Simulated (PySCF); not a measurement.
**Spin–spin coupling calculation of C$_{4}$H$_{9}$NSi**

- system: C$_{4}$H$_{9}$NSi
- method: PBE0/pcSseg-0 indirect spin-spin coupling, non-relativistic, gas phase (PySCF 2.14.0)

The geometry comes from this level: GFN2-xTB. It belongs to a series of runs on one base structure; here: PBE0/pcSseg-0; damp 0.3. Figures and captions count atoms from 1; the log counts them from 0 in places.

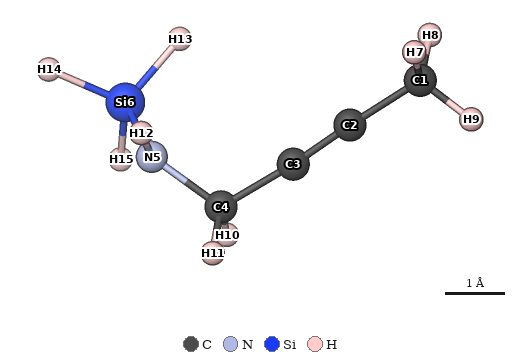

**Figure 1.** The structure (ball-and-stick view, seen at a tilt; atoms are numbered from 1 in the order of the input). Bond lengths as drawn: C–C 1.20 to 1.46 Å, C–H 1.09 to 1.10 Å, C–N 1.45 Å, H–N 1.01 Å, H–Si 1.46 to 1.47 Å and N–Si 1.72 Å.

### Key numbers

- outcome: converged
- total energy: −500.814041 hartree
- HOMO: −6.59 eV
- LUMO: 0.85 eV
- dipole moment: 1.32 D
- hardware: 1 CPU thread, shared host
- wall time: 16 s
- peak memory: 0.5 GiB

### Remarks

Settings chosen away from the usual ones: PBE0/pcSseg-0; damp 0.3.

### Input
```
{"job": {"kind": "j", "xc": "PBE0", "basis": "pcSseg-0", "scf": {"damp": 0.3}}, "charge": 0, "multiplicity": 1}
C      2.935405     0.988808     0.112383
C      1.753214     0.153844     0.098117
C      0.798232    -0.570449     0.067001
C     -0.415056    -1.374736     0.074830
N     -1.587368    -0.641579     0.510096
Si    -2.505139     0.359750    -0.544339
H      3.120434     1.360327     1.120069
H      2.802519     1.836949    -0.558748
H      3.800224     0.411860    -0.214591
H     -0.605428    -1.743941    -0.937472
H     -0.264067    -2.239816     0.735484
H     -1.492644    -0.342734     1.469897
H     -1.820367     1.552191    -1.067183
H     -3.653640     0.758748     0.266165
H     -2.870733    -0.501234    -1.670585
```

The first line tells a small driver script what to run in PySCF; the rest is the geometry in Å.

Command:
```bash
OMP_NUM_THREADS=1 python <driver script> task.json out
```

### What the program printed
```
damping 0.30 in the first 6 cycles
final grid: 116104 points
cycle   1  E = -500.7840648471  dE =  5.542e-01  |g| = 3.435e-01  |ddm| = 4.066e+00
cycle   2  E = -500.8060077783  dE = -2.194e-02  |g| = 1.909e-01  |ddm| = 6.990e-01
cycle   3  E = -500.8102523449  dE = -4.245e-03  |g| = 1.328e-01  |ddm| = 3.733e-01
cycle   4  E = -500.8117391061  dE = -1.487e-03  |g| = 1.020e-01  |ddm| = 2.854e-01
cycle   5  E = -500.8122653051  dE = -5.262e-04  |g| = 8.794e-02  |ddm| = 2.149e-01
cycle   6  E = -500.8077834765  dE =  4.482e-03  |g| = 1.619e-01  |ddm| = 2.721e-01
cycle   7  E = -500.7891201564  dE =  1.866e-02  |g| = 3.191e-01  |ddm| = 4.960e-01
cycle   8  E = -500.8137890735  dE = -2.467e-02  |g| = 3.352e-02  |ddm| = 3.285e-01
cycle   9  E = -500.8140412944  dE = -2.522e-04  |g| = 4.039e-04  |ddm| = 3.888e-02
cycle  10  E = -500.8140413415  dE = -4.715e-08  |g| = 1.776e-04  |ddm| = 1.369e-03
cycle  11  E = -500.8140413495  dE = -7.965e-09  |g| = 5.433e-05  |ddm| = 2.860e-04
cycle  12  E = -500.8140413503  dE = -8.016e-10  |g| = 1.039e-05  |ddm| = 8.684e-05
converged SCF energy = -500.8140413503

Indirect spin-spin couplings (Hz)
  i      j    bonds     total        FC       PSO       DSO        SD
  0 C    1 C    1    132.241   133.513    -1.458     0.186         -
  0 C    2 C    2      8.933     9.452    -0.387    -0.132         -
  0 C    3 C    3      3.022     3.085    -0.003    -0.060         -
  0 C    4 N    4      0.751     0.733     0.006     0.013    -0.000
  0 C    6 H    1    139.473   137.217     1.583     0.673         -
  0 C    7 H    1    139.831   137.586     1.572     0.673         -
  0 C    8 H    1    139.353   137.098     1.584     0.671         -
  0 C    9 H    4     -2.129    -1.990     0.075    -0.214         -
  0 C   10 H    4     -2.088    -1.944     0.076    -0.220         -
  1 C    2 C    1    382.573   375.372     7.032     0.169         -
  1 C    3 C    2     10.660    11.092    -0.325    -0.108         -
  1 C    4 N    3     -2.982    -3.131     0.055     0.016     0.078
  1 C    5 Si   4      0.689     0.671     0.008     0.019    -0.010
  1 C    6 H    2    -18.753   -18.550    -0.045    -0.157         -
  1 C    7 H    2    -18.822   -18.623    -0.044    -0.155         -
  1 C    8 H    2    -18.921   -18.729    -0.035    -0.156         -
  1 C    9 H    3      8.156     8.034     0.477    -0.354         -
  1 C   10 H    3      8.074     7.963     0.473    -0.362         -
  1 C   11 H    4     -0.541    -0.394    -0.062    -0.086         -
  1 C   12 H    5      0.495     0.510    -0.097     0.082         -
  2 C    3 C    1    136.295   137.426    -1.384     0.253         -
  2 C    4 N    2      3.147     2.856     0.297    -0.016     0.010
  2 C    5 Si   3      0.371     0.400    -0.031     0.004    -0.001
  2 C    6 H    3      9.153     9.156     0.381    -0.384         -
  2 C    7 H    3      9.124     9.133     0.370    -0.380         -
  2 C    8 H    3      8.865     8.895     0.337    -0.367         -
  2 C    9 H    2    -16.186   -16.141    -0.036    -0.009         -
  2 C   10 H    2    -14.292   -14.229    -0.032    -0.031         -
  2 C   11 H    3      0.849     0.782    -0.009     0.077         -
  2 C   12 H    4      0.856     0.741    -0.016     0.131         -
  2 C   13 H    4     -0.570    -0.394     0.076    -0.253         -
  2 C   14 H    4      0.279     0.325     0.051    -0.097         -
  3 C    4 N    1    -23.275   -22.399    -0.211    -0.109    -0.557
  3 C    5 Si   2      2.162     1.792     0.309     0.025     0.036
  3 C    6 H    4     -2.336    -2.195     0.052    -0.193         -
  3 C    7 H    4     -2.309    -2.167     0.052    -0.194         -
  3 C    8 H    4     -2.359    -2.219     0.049    -0.189         -
  3 C    9 H    1    145.102   143.038     0.991     1.073         -
  3 C   10 H    1    153.425   151.426     0.974     1.025         -
  3 C   11 H    2     -4.573    -4.574     0.256    -0.255         -
  3 C   12 H    3     -0.278    -0.160     0.007    -0.125         -
  3 C   13 H    3      9.403     9.772     0.056    -0.425         -
  3 C   14 H    3      1.374     1.376    -0.019     0.016         -
  4 N    5 Si   1     26.436    28.783    -2.638     0.039     0.252
  4 N    6 H    5     -0.494    -0.536     0.007     0.033     0.002
  4 N    7 H    5     -0.419    -0.467     0.010     0.038    -0.000
  4 N    8 H    5     -1.506    -1.548    -0.015     0.071    -0.014
  4 N    9 H    2      0.896     1.151    -0.253     0.003    -0.006
  4 N   10 H    2      0.350     0.529    -0.229     0.027     0.023
  4 N   11 H    1    -77.401   -74.093    -2.850    -0.524     0.066
  4 N   12 H    2     -1.994    -2.006    -0.110     0.133    -0.011
  4 N   13 H    2     -4.925    -4.990    -0.011     0.052     0.025
  4 N   14 H    2     -5.193    -5.255    -0.010     0.060     0.012
  5 Si   6 H    6      0.151     0.117    -0.044     0.075     0.004
  5 Si   8 H    6      0.213     0.154    -0.057     0.111     0.004
  5 Si   9 H    3     -4.489    -4.532     0.023    -0.028     0.048
  5 Si  10 H    3    -12.129   -12.208    -0.165     0.329    -0.085
  5 Si  11 H    2     -1.100    -1.964     0.589     0.325    -0.050
  5 Si  12 H    1   -252.984  -253.632     0.631    -0.284     0.301
  5 Si  13 H    1   -267.039  -267.649     0.505    -0.277     0.381
  5 Si  14 H    1   -266.918  -267.495     0.498    -0.290     0.370
  6 H    7 H    2    -15.590   -14.213     1.279    -2.655         -
  6 H    8 H    2    -15.771   -14.391     1.274    -2.654         -
  6 H    9 H    5      3.055     3.683     0.380    -1.009         -
  6 H   10 H    5      1.373     1.789     0.192    -0.608         -
  6 H   13 H    7     -0.294     0.033     0.101    -0.428         -
  6 H   14 H    7     -0.409     0.027     0.183    -0.620         -
  7 H    8 H    2    -15.746   -14.365     1.274    -2.655         -
  7 H    9 H    5      1.302     1.705     0.186    -0.588         -
  7 H   10 H    5      2.937     3.577     0.387    -1.027         -
  7 H   11 H    6     -0.335    -0.067     0.113    -0.381         -
  7 H   12 H    7      0.331    -0.015    -0.170     0.516         -
  7 H   13 H    7     -0.353    -0.001     0.073    -0.424         -
  7 H   14 H    7     -0.259    -0.001     0.053    -0.311         -
  8 H    9 H    5      0.720     1.109     0.186    -0.575         -
  8 H   10 H    5      0.577     0.978     0.189    -0.590         -
  8 H   11 H    6     -0.587    -0.175     0.246    -0.658         -
  8 H   12 H    7     -0.240    -0.051     0.172    -0.362         -
  8 H   13 H    7     -0.425     0.057     0.204    -0.686         -
  8 H   14 H    7     -0.342    -0.002     0.163    -0.503         -
  9 H   10 H    2    -15.812   -15.036     1.059    -1.836         -
  9 H   11 H    3      6.660     8.642     1.434    -3.415         -
  9 H   13 H    4     -1.248     0.065     0.303    -1.615         -
  9 H   14 H    4      0.927    -0.087    -0.528     1.542         -
 10 H   11 H    3      2.083     2.247     0.159    -0.323         -
 10 H   12 H    4     -0.781     0.217     0.548    -1.547         -
 10 H   13 H    4     -0.971    -0.063     0.418    -1.326         -
 10 H   14 H    4     -0.251     0.286     0.397    -0.934         -
 11 H   12 H    3     -2.352    -1.301     0.317    -1.368         -
 11 H   13 H    3      1.265     1.307    -0.074     0.032         -
 11 H   14 H    3      3.712     5.908     0.712    -2.907         -
 12 H   13 H    2      1.952     3.716     0.149    -1.913         -
 12 H   14 H    2      3.865     5.502     0.113    -1.751         -
 13 H   14 H    2     -5.967    -3.968     0.177    -2.175         -
```

Hardware used: one thread of Arm Neoverse V1. The machine was shared with other jobs.
